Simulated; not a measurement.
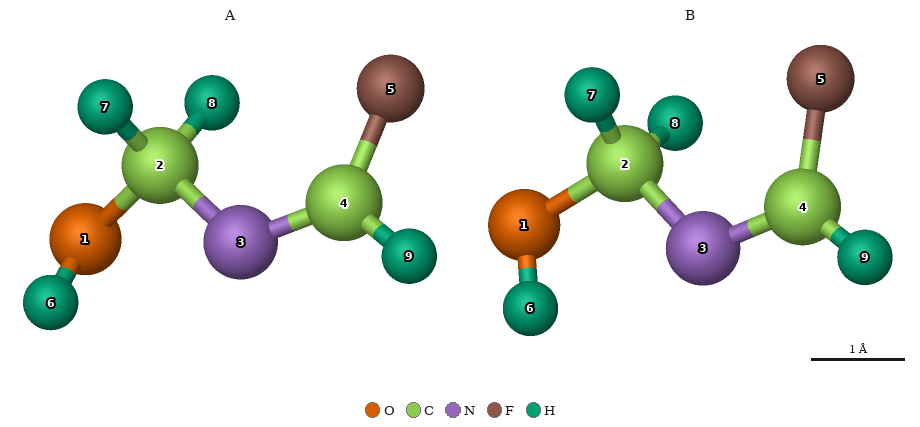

Two geometries of C$_{2}$H$_{4}$FNO, drawn at one scale. One is the start of a relaxation, the other its converged end. A ball-and-stick model, seen at a tilt.

Theory: RKS PBE/cc-pVDZ. (no spin polarisation; force threshold 0.015 eV/Å; at most 40 steps)

Which geometry has the lower energy?

Structure A is the relaxed one. The run was meant to prepare an end point of a later path (torsion) calculation, from a guessed geometry; whether the relaxed structure still is that end point isn't judged here. The largest move after the best rigid fit is that of F5, 0.38 Å. Largest moves by element: F 0.38 Å, O 0.36 Å, H 0.32 Å, N 0.14 Å, C 0.06 Å. Near-neighbour distances that change, for instance: C4–H9 1.019 → 1.104 Å, C2–H7 1.071 → 1.120 Å, C2–H8 1.070 → 1.111 Å, C4–F5 1.410 → 1.370 Å. Among the angles between lasting bonds that change: N3–C4–F5 115.3° → 124.9°, F5–C4–H9 119.1° → 111.0°, H7–C2–H8 111.4° → 107.7°. Among other motions, groups turn about O1–C2 by about 45°, C2–N3 by about 25°. After 14 accepted moves (18 points after the start) the energy has fallen by 0.448 eV. Largest force component: 4.6 eV/Å at the start, 0.0041 eV/Å at the end. The line search rejected the trial steps at points 7, 9, 15, 17 of the run, counted from 0. The forces were under the threshold at step 16 (counted from 0), but the run went on from there. Cost: 57 s on 1 thread of Arm Neoverse V1, on a shared host, peak memory 0.14 GiB.
